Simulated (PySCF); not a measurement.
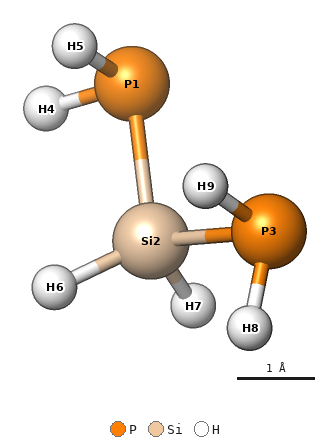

*The input geometry (ball-and-stick view, seen at a tilt; atoms are numbered from 1 in the order of the input).*

Bond lengths as drawn: H–P 1.38 Å, H–Si 1.47 Å and P–Si 2.24 Å.

# SiP2H6: spin–spin coupling calculation

System: SiP2H6.
Method: wB97X/IGLO-III indirect spin-spin coupling, non-relativistic, gas phase (PySCF 2.14.0).

The geometry comes from this level: GFN2-xTB. It belongs to a series of runs on one base structure; here: wB97X/IGLO-III; grid level 4. Figures and captions count atoms from 1; the log counts them from 0 in places.

### The input
```
{"job": {"kind": "j", "xc": "wB97X", "basis": "IGLO-III", "grid": 4}, "charge": 0, "multiplicity": 1}
P     -1.811277     0.373204    -0.714445
Si     0.008288    -0.630089     0.132553
P      1.808249     0.407681    -0.714432
H     -2.692224    -0.262187     0.139700
H     -1.737790     1.493306     0.095747
H      0.008812    -0.697879     1.603575
H      0.021656    -2.005639    -0.375540
H      2.700129    -0.203139     0.146218
H      1.707718     1.530736     0.088682
```

The first line tells a small driver script what to run in PySCF; the rest is the geometry in Å.

Command:
```bash
OMP_NUM_THREADS=1 python <driver script> task.json out
```

### The program's output
```
coarse grid: 8592 points
cycle   1  E = -975.7851463170  dE = -1.469e-01  |g| = 2.933e-01  |ddm| = 2.129e+00
cycle   2  E = -975.8025805702  dE = -1.743e-02  |g| = 1.315e-01  |ddm| = 3.164e-01
cycle   3  E = -975.8061839176  dE = -3.603e-03  |g| = 3.062e-02  |ddm| = 1.142e-01
cycle   4  E = -975.8064874791  dE = -3.036e-04  |g| = 9.026e-03  |ddm| = 3.709e-02
cycle   5  E = -975.8065230896  dE = -3.561e-05  |g| = 1.723e-03  |ddm| = 1.665e-02
cycle   6  E = -975.8065252586  dE = -2.169e-06  |g| = 4.037e-04  |ddm| = 4.984e-03
final grid: 181320 points
cycle   7  E = -975.8208869575  dE = -8.666e-05  |g| = 5.738e-03  |ddm| = 2.299e-02
cycle   8  E = -975.8208894706  dE = -2.513e-06  |g| = 2.130e-03  |ddm| = 3.961e-03
cycle   9  E = -975.8208899391  dE = -4.685e-07  |g| = 3.845e-04  |ddm| = 1.248e-03
cycle  10  E = -975.8208899695  dE = -3.048e-08  |g| = 9.687e-05  |ddm| = 3.633e-04
cycle  11  E = -975.8208899744  dE = -4.878e-09  |g| = 2.393e-05  |ddm| = 1.724e-04
cycle  12  E = -975.8208899749  dE = -4.331e-10  |g| = 6.410e-06  |ddm| = 6.073e-05
```

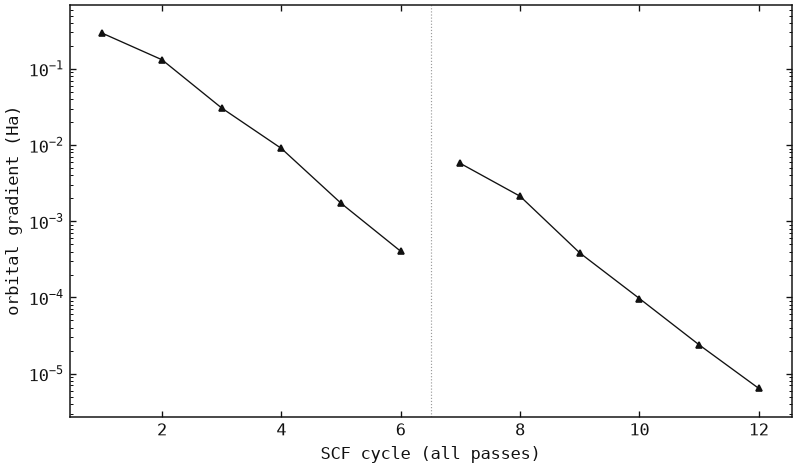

*Convergence of the self-consistent field: orbital gradient against the SCF cycle. The dotted line marks the change from a coarse to the final integration grid.*

The first 6 cycles use a coarse grid, the final grid takes over at cycle 7, and the field converges after 12 cycles in all.

```
converged SCF energy = -975.8208899749

Indirect spin-spin couplings (Hz)
  i      j    bonds     total        FC       PSO       DSO        SD
  0 P    1 Si   1     14.050    17.344     6.646    -0.060    -9.880
  0 P    2 P    2     83.033    83.693    -0.866    -0.044     0.250
  0 P    3 H    1    162.914   155.580     7.379     0.351    -0.396
  0 P    4 H    1    163.565   156.193     7.424     0.370    -0.421
  0 P    5 H    2     -3.470    -2.897    -0.002    -0.407    -0.164
  0 P    6 H    2     25.250    25.330     0.156    -0.280     0.044
  0 P    7 H    3     21.198    21.449     0.340    -0.558    -0.033
  0 P    8 H    3     -2.078    -2.186     0.273    -0.048    -0.116
  1 Si   2 P    1     14.046    17.335     6.644    -0.060    -9.873
  1 Si   3 H    2      5.523     5.412     0.168     0.027    -0.085
  1 Si   4 H    2      5.397     5.304     0.161     0.032    -0.100
  1 Si   5 H    1   -185.394  -185.723     0.823    -0.260    -0.234
  1 Si   6 H    1   -179.139  -179.383     0.730    -0.269    -0.216
  1 Si   7 H    2      5.565     5.454     0.168     0.027    -0.085
  1 Si   8 H    2      5.371     5.278     0.160     0.032    -0.100
  2 P    3 H    3     21.084    21.334     0.341    -0.558    -0.032
  2 P    4 H    3     -2.130    -2.239     0.275    -0.052    -0.115
  2 P    5 H    2     -3.486    -2.914    -0.001    -0.407    -0.163
  2 P    6 H    2     25.523    25.605     0.154    -0.280     0.044
  2 P    7 H    1    162.899   155.559     7.380     0.351    -0.391
  2 P    8 H    1    163.770   156.401     7.427     0.370    -0.428
  3 H    4 H    2     -9.597    -9.816     0.959    -0.930     0.190
  3 H    5 H    3      3.162     3.133    -0.245     0.251     0.022
  3 H    6 H    3      0.465     0.522     0.253    -0.322     0.012
  3 H    7 H    4      2.389     2.559     1.097    -1.280     0.013
  3 H    8 H    4     -0.564    -0.412     0.866    -1.015    -0.004
  4 H    5 H    3      3.277     3.277    -0.112     0.092     0.020
  4 H    6 H    3     10.848    11.154     1.900    -2.217     0.011
  4 H    7 H    4     -0.575    -0.423     0.861    -1.009    -0.004
  4 H    8 H    4      0.340     0.189    -0.875     1.013     0.014
  5 H    6 H    2      6.652     6.832     1.512    -1.756     0.063
  5 H    7 H    3      3.216     3.186    -0.251     0.259     0.023
  5 H    8 H    3      3.218     3.220    -0.104     0.082     0.020
  6 H    7 H    3      0.409     0.468     0.263    -0.333     0.011
  6 H    8 H    3     10.891    11.198     1.902    -2.219     0.011
  7 H    8 H    2     -9.594    -9.812     0.959    -0.929     0.189
```

### Key numbers

- outcome: converged
- total energy: −975.820890 hartree
- HOMO: −9.84 eV
- LUMO: 2.11 eV
- dipole moment: 1.40 D
- hardware: 1 CPU thread, shared host
- wall time: 1.8 min
- peak memory: 0.82 GiB

Settings chosen away from the usual ones: wB97X/IGLO-III; grid level 4.
